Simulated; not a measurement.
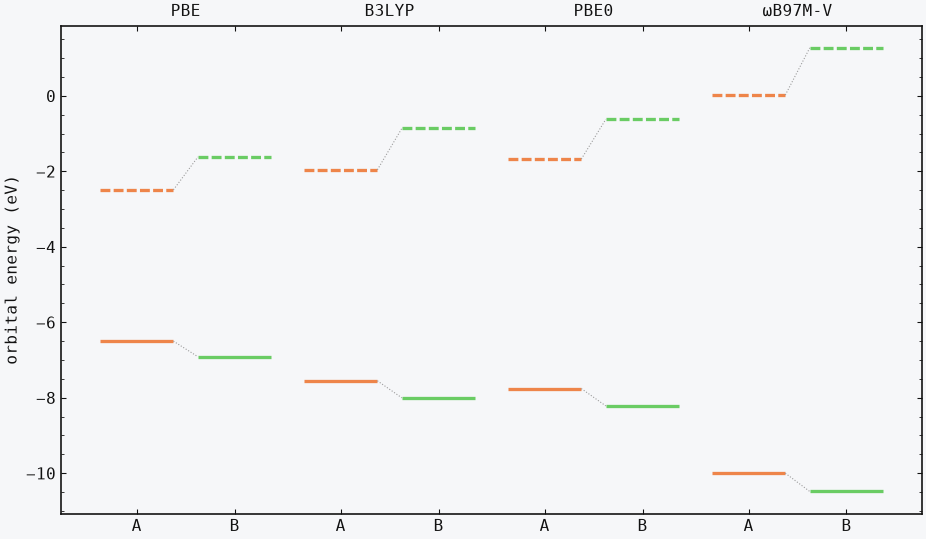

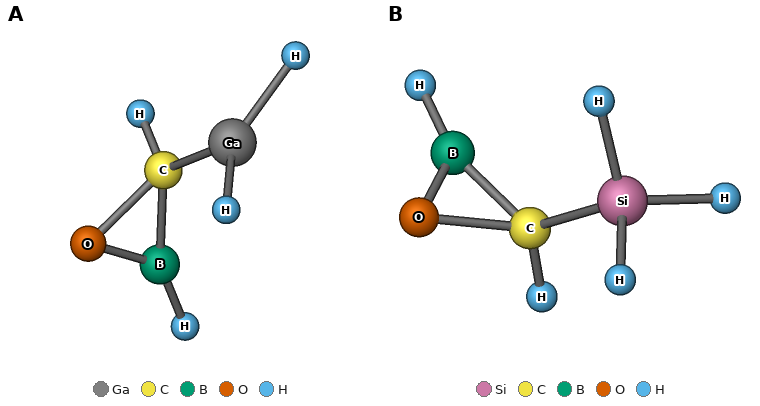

One change: A, CH₄BGaO (SMILES [GaH2][C@H]1BO1), becomes B, CH₅BOSi (SMILES [SiH3][C@@H]1BO1). GaH₂ on C is replaced by SiH₃. HOMO (solid) and LUMO (dashed) computed in def2-TZVPP at PBE0-D4/def2-TZVP geometries, both minima by their frequencies, gas phase. Empty levels above zero depend strongly on the basis.

### What does the change do to HOMO and LUMO?

PBE: the HOMO falls by 0.41 eV, the LUMO rises by 0.87 eV, and the separation goes from 4.01 to 5.29 eV. B3LYP: the HOMO falls by 0.45 eV, the LUMO rises by 1.10 eV, and the separation goes from 5.59 to 7.14 eV. PBE0: the HOMO falls by 0.46 eV, the LUMO rises by 1.05 eV, and the separation goes from 6.08 to 7.60 eV. ωB97M-V: the HOMO falls by 0.48 eV, the LUMO rises by 1.25 eV, and the separation goes from 10.02 to 11.76 eV.

### Do the functionals agree on the effect?

They agree on the direction for both levels; the HOMO shift lies between −0.48 and −0.41 eV and the LUMO shift between 0.87 and 1.25 eV, while the separations themselves differ by up to 6.5 eV between functionals.
